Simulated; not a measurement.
```sh
dft run in.yaml --threads 8 --pin off --events-out ev --progress --plain --max-ram 19148MiB
```

```yaml
crystal:
  periodic: [false, false, false]
  atoms:
    - {symbol: Si, position_ang: [-0.348612, -0.869519, 0.994444]}
    - {symbol: N, position_ang: [0.810923, 0.294319, 1.523652]}
    - {symbol: H, position_ang: [-0.740292, -1.875628, 2.030530]}
    - {symbol: H, position_ang: [0.296875, -1.623851, -0.116151]}
    - {symbol: C, position_ang: [-1.887926, 0.011640, 0.424978]}
    - {symbol: H, position_ang: [1.379382, 1.051622, -1.214855]}
    - {symbol: As, position_ang: [0.945521, 0.540363, -2.579008]}
    - {symbol: H, position_ang: [0.546527, 0.968961, 2.224692]}
    - {symbol: H, position_ang: [1.765571, 0.003330, 1.664549]}
    - {symbol: H, position_ang: [-1.666955, 0.690020, -0.401657]}
    - {symbol: H, position_ang: [-2.638127, -0.708460, 0.088894]}
    - {symbol: H, position_ang: [-2.328975, 0.593002, 1.239418]}
    - {symbol: H, position_ang: [1.879749, 1.492587, -3.312920]}
    - {symbol: H, position_ang: [1.986437, -0.568285, -2.566667]}
basis:
  gaussian: {orbitals: def2-SVP}
hamiltonian: {xc: pbe0, dispersion: d4}
```

What structure does this define?

The species is CH10AsNSi. Judged by distances it falls into 2 fragments: CH7NSi, AsH3. This geometry has C1 symmetry. Coordination, clear cases only: 1 Si tetrahedral; 1 C tetrahedral; 1 As trigonal pyramidal.

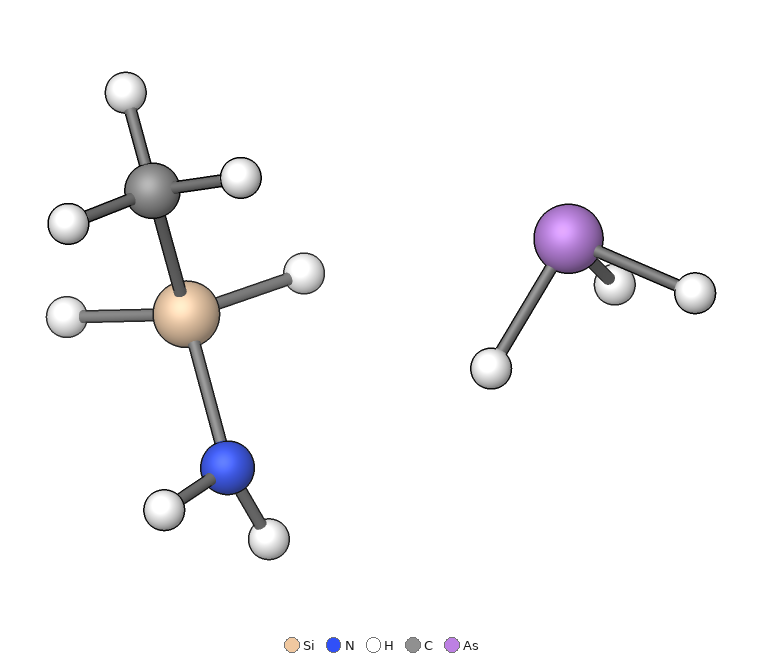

The PBE0-D4/def2-SVP run behind this (14 atoms in its input) needed 0.85 s (wall time) on 8 threads of Arm Neoverse V2. The host was shared, and the program was a development build.
